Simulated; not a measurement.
```xyz
7
charge 0, multiplicity 2
C    -0.2359   -1.1395    0.1092
Ge    0.1747    0.7246   -0.0929
H    -1.1738   -1.5613   -0.2341
H     0.4396   -1.8263    0.6066
H    -0.4322    1.2607   -1.4006
H    -0.4096    1.5452    1.0755
H     1.6985    0.9287   -0.1093
```

Work out the structure from the coordinates.

The molecule is CH₅Ge. SMILES: `[CH2][GeH3]`. It is an open-shell species. Coordination: 1 C trigonal planar; 1 Ge tetrahedral.

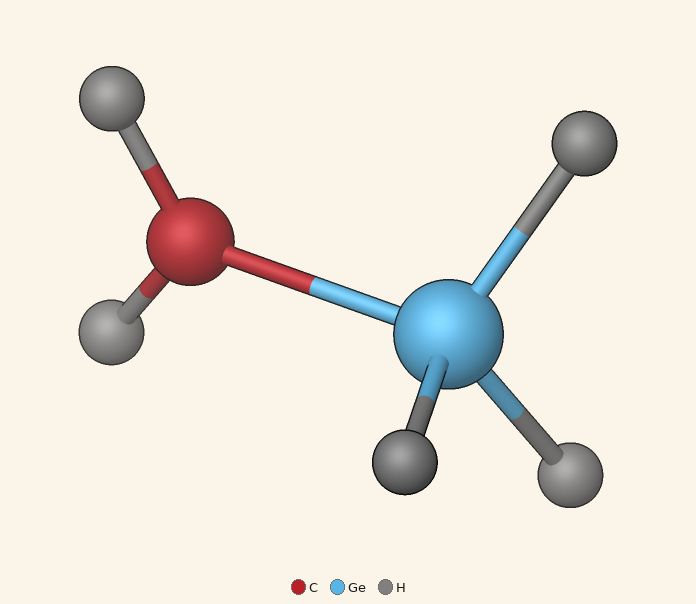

Source: calculation with the program.

Timing: the PBE-D4/def2-TZVPP run behind this (7 atoms in its input) needed 1.1 s of wall time on 4 threads (processor not recorded). The program was a development build.
